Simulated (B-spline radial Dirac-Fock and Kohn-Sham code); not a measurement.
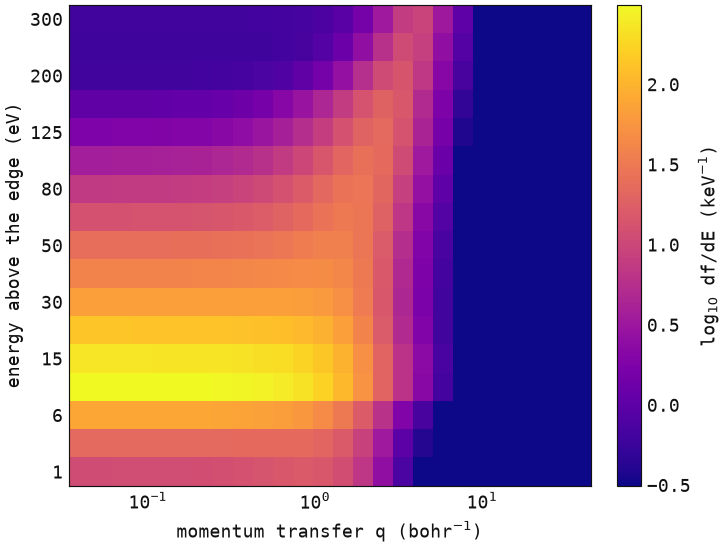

The generalised oscillator strength of one subshell against momentum transfer and energy above the edge (a Bethe surface; one row an energy, not to scale). It refers to the radon atom, O4 (5d3/2) edge at 55.9 eV (a computed orbital energy). Method: first Born approximation, a Dirac–Hartree–Slater potential with a Latter tail, continuum alone (no white lines) (computed with a B-spline radial atomic code).

What is the optical limit 125 eV above the edge?

1.80 keV⁻¹.

Is there a maximum at finite q at 125 eV above the edge?

Yes, 21.8 keV⁻¹ near q = 2.5 bohr⁻¹.
